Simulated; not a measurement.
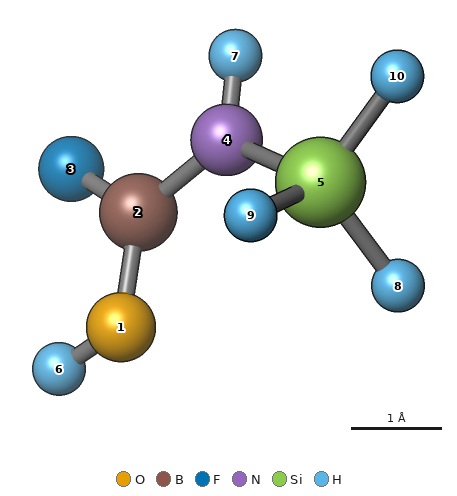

*The structure (ball-and-stick view, seen at a tilt; atoms are numbered from 1 in the order of the input).*

Bond lengths as drawn: B–F 1.34 Å, B–N 1.41 Å, B–O 1.36 Å, H–N 1.01 Å, H–O 0.96 Å, H–Si 1.48 to 1.49 Å and N–Si 1.74 Å.

# Run report: BSiNH₅OF, single-point calculation

The run: single-point calculation of BSiNH₅OF. Method and program: RKS TPSS/pcseg-2.

The geometry comes from this level: PBE0-D4/def2-TZVP.

## The input
```yaml
crystal:
  periodic: [false, false, false]
  atoms:
    - {symbol: O, position_ang: [-1.683914, 0.189177, 0.691169]}
    - {symbol: B, position_ang: [-0.599774, 1.002233, 0.553597]}
    - {symbol: F, position_ang: [-0.659096, 2.271890, 0.988531]}
    - {symbol: N, position_ang: [0.576550, 0.505986, -0.043660]}
    - {symbol: Si, position_ang: [0.814411, -1.103909, -0.656373]}
    - {symbol: H, position_ang: [-2.431770, 0.620989, 1.108511]}
    - {symbol: H, position_ang: [1.345384, 1.152746, -0.118461]}
    - {symbol: H, position_ang: [-0.138698, -1.416144, -1.750713]}
    - {symbol: H, position_ang: [0.657127, -2.121203, 0.413085]}
    - {symbol: H, position_ang: [2.202880, -1.152866, -1.182684]}
basis:
  gaussian: {orbitals: pcseg-2}
hamiltonian: {xc: {name: TPSS}, pseudopotentials: {relativity: none}}
```

Machine: 4 threads of AMD EPYC, 23 GiB of memory available, shared host.

Command:
```bash
dft run in.yaml --threads 4 --pin off --events-out ev --progress --plain --max-ram 10444MiB
```

## The program's output
```
Error: YAML parse error: error: line 16 column 19: hamiltonian.xc: no functional is named "TPSS"; the names, which are not case-sensitive, are SVWN5, SPW92, PBE, PBE0, PBEsol, revPBE, revPBE0, RPBE, rPW86-PBE, HSE06, wPBEh, LC-wPBE, HISS, HF, BLYP, B3LYP, B3LYP5, BHLYP, CAM-B3LYP, r2SCAN, r2SCANh, r2SCAN0, r2SCAN50, B97, wB97, wB97X, wB97X-V, B97M-V, wB97M-V, B2PLYP, B2GP-PLYP, PBE0-DH, PBE-QIDH
  --> <input>:16:19
   |
14 | basis:
15 |   gaussian: {orbitals: pcseg-2}
16 | hamiltonian: {xc: {name: TPSS}, pseudopotentials: {relativity: none}}
   |                   ^ hamiltonian.xc: no functional is named "TPSS"; the names, which are not case-sensitive, are SVWN5, SPW92, PBE, PBE0, PBEsol, revPBE, revPBE0, RPBE, rPW86-PBE, HSE06, wPBEh, LC-wPBE, HISS, HF, BLYP, B3LYP, B3LYP5, BHLYP, CAM-B3LYP, r2SCAN, r2SCANh, r2SCAN0, r2SCAN50, B97, wB97, wB97X, wB97X-V, B97M-V, wB97M-V, B2PLYP, B2GP-PLYP, PBE0-DH, PBE-QIDH
```

## What the run reported

```csv
quantity,value
outcome,refused by the program
```

## What went wrong

A setting was made wrong on purpose: method. The program refused the input: “YAML parse error: error: line 16 column 19: hamiltonian.xc: no functional is named "TPSS" …”

Cost: the run behind this (10 atoms in its input) lasted 0.05 s of wall time on 4 threads of AMD EPYC 7B13. The machine was shared, and the program was a development build.
